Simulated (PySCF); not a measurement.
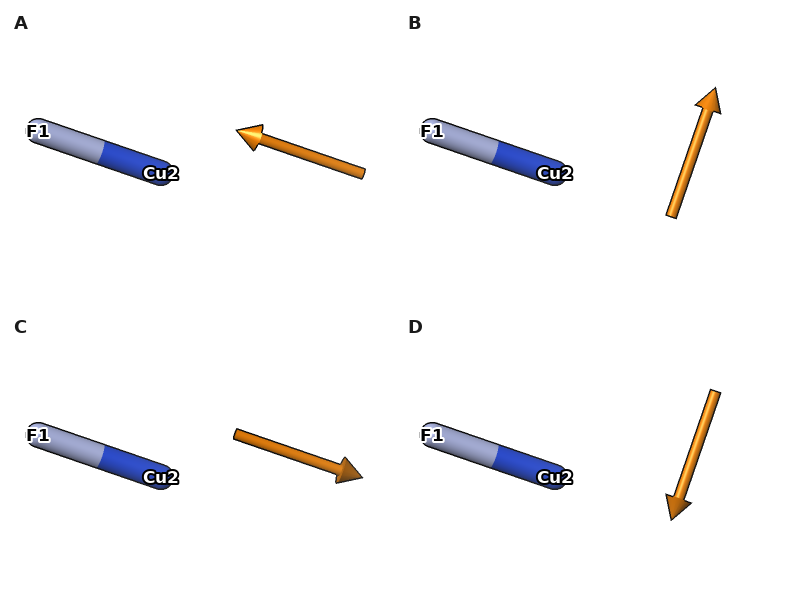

The same molecule four times, each with an arrow. Charge 0, singlet. Computed geometry: GFN2-xTB optimisation. No frequency run is at hand to confirm it as a minimum. Method: PBE0/pcSseg-1, gas phase (PySCF 2.14.0).

Question: Which arrow points along the dipole moment, from the negative to the positive end?

Answer: C. The dipole moment is 5.08 D; it points from the side of F1 to the side of Cu2 (the outermost atoms at the two ends).

The geometry is semi-empirical. Around Cu such bond lengths and angles can be off by a tenth of an ångström or more and by several degrees, and values that hang on the shape move with them.

Time and hardware: the PBE0/pcSseg-1 NMR shielding run behind this (2 atoms in its input) needed 4.9 s of wall time on one thread (processor not recorded).
